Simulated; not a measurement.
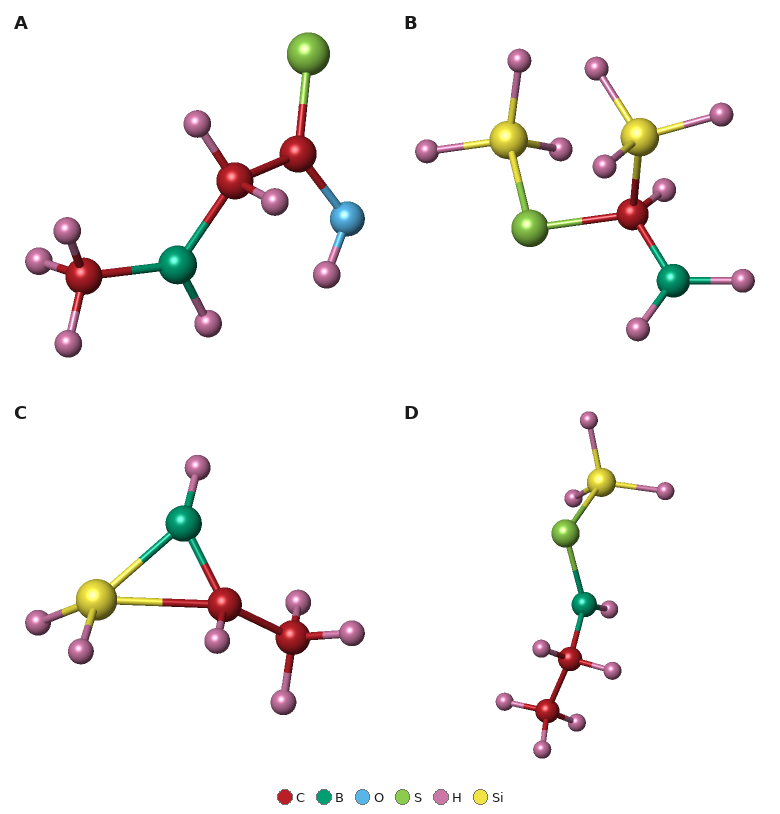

Simulated data, not a measurement (program: the program).

> Which panel belongs to which SMILES?
(1) C[C@H]1B[SiH2]1
(2) CBCC(O)=S
(3) CCBS[SiH3]
(4) B[C@H]([SiH3])S[SiH3]

A is (2), B is (4), C is (1), D is (3).

Timing: 4 timed runs behind this (inputs of 11 to 14 atoms) needed 21 s to 2.3 min of wall time each, on 2 to 4 threads of Arm Neoverse V1. The hosts were shared, so the times are rough. The program was a development build.
